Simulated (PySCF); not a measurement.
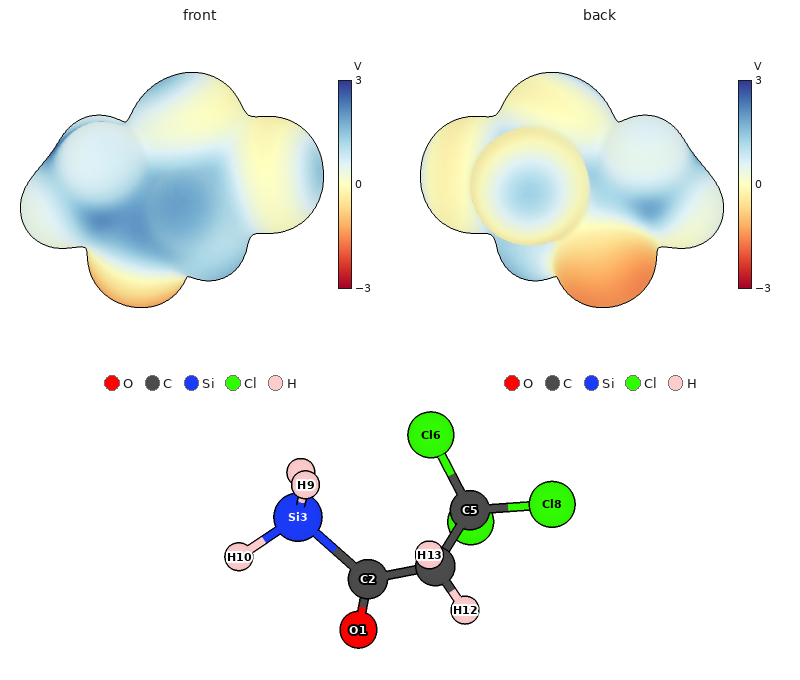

The picture shows: C3H5Cl3OSi. The electrostatic potential painted on the density surface at 0.004 e/bohr³, seen from the front and from behind; red is negative and blue positive. The bare structure is drawn below in the same view.

Geometry: GFN2-xTB.

Computed with PBE0/pcSseg-1, SCF density, gas phase, non-relativistic in PySCF.

| atom | x (Å) | y (Å) | z (Å) |
| --- | --- | --- | --- |
| O | 0.7438 | -1.7371 | -1.0699 |
| C | 0.5628 | -0.6709 | -0.5383 |
| Si | 1.9408 | 0.0880 | 0.5756 |
| C | -0.7504 | 0.0835 | -0.7966 |
| C | -1.5953 | 0.1900 | 0.4518 |
| Cl | -0.8432 | 1.2695 | 1.6437 |
| Cl | -1.8040 | -1.4117 | 1.2014 |
| Cl | -3.2079 | 0.8472 | 0.0616 |
| H | 1.9039 | 1.5400 | 0.4179 |
| H | 3.1821 | -0.4739 | 0.0522 |
| H | 1.7007 | -0.3501 | 1.9455 |
| H | -1.3185 | -0.4598 | -1.5574 |
| H | -0.5191 | 1.0859 | -1.1624 |

Where is the surface potential most negative and most positive?

Answer. The most negative region (about −1.5 V, or −35 kcal/mol for a unit charge) lies over O1, the most positive (about +2.2 V, or +51 kcal/mol for a unit charge) over Si3. Cl6 shows a σ-hole: about +1.5 V, or +35 kcal/mol for a unit charge at the tip opposite its bond, against about +0.2 V on its flanks. Cl7 shows a σ-hole: about +1.3 V, or +30 kcal/mol for a unit charge at the tip opposite its bond, against about −0.1 V on its flanks. Cl8 shows a σ-hole: about +1.4 V, or +32 kcal/mol for a unit charge at the tip opposite its bond, against about 0.0 V on its flanks. O1 is a likely acceptor of a hydrogen bond.

How polar is the molecule by this calculation?

Answer. Its dipole moment is 1.97 D.

Run time: the PBE0/pcSseg-1 NMR shielding run behind this (13 atoms in its input) took 71 s of wall time on one thread of Arm Neoverse N1, with a peak memory of 0.84 GiB. The host was shared with other jobs.
